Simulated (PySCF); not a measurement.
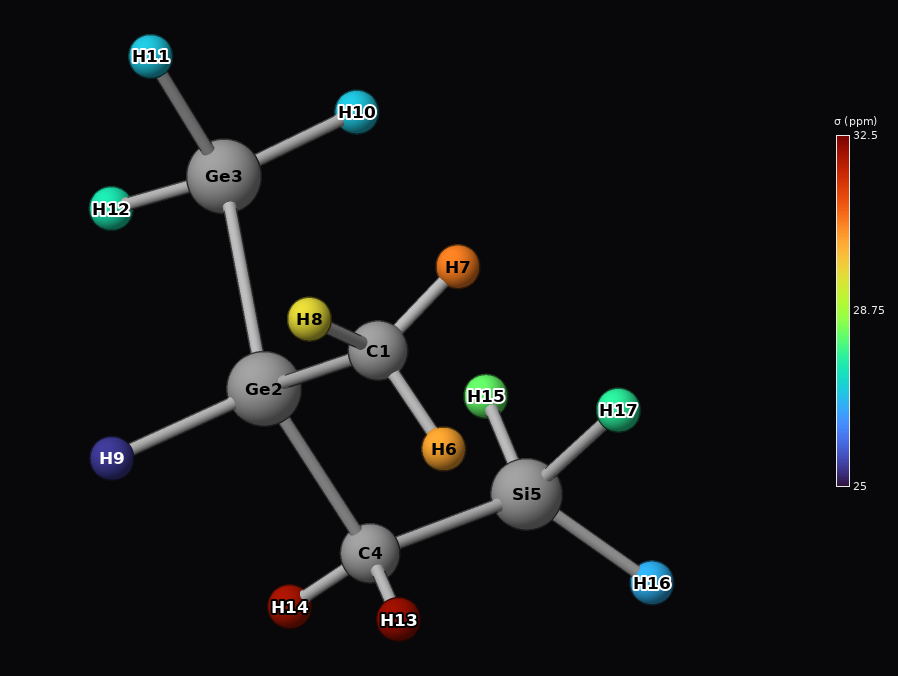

Atoms are coloured by their isotropic NMR shieldings (H only, the others grey). Geometry: a frame of a GFN2-xTB molecular-dynamics simulation, not a minimum. Properties computed with GIAO PBE0/pcSseg-1 NMR shielding, non-relativistic, gas phase (PySCF 2.14.0).

List the isotropic NMR shieldings of the H atoms.

| atom | σ (ppm) |
| --- | --- |
| H6 | 30.24 |
| H7 | 30.62 |
| H8 | 29.55 |
| H9 | 25.43 |
| H10 | 27.04 |
| H11 | 27.05 |
| H12 | 27.56 |
| H13 | 32.16 |
| H14 | 32.04 |
| H15 | 28.24 |
| H16 | 26.76 |
| H17 | 27.77 |

Run time: the PBE0/pcSseg-1 NMR shielding run behind this (17 atoms in its input) took 94 s (wall time) on one thread (processor not recorded).
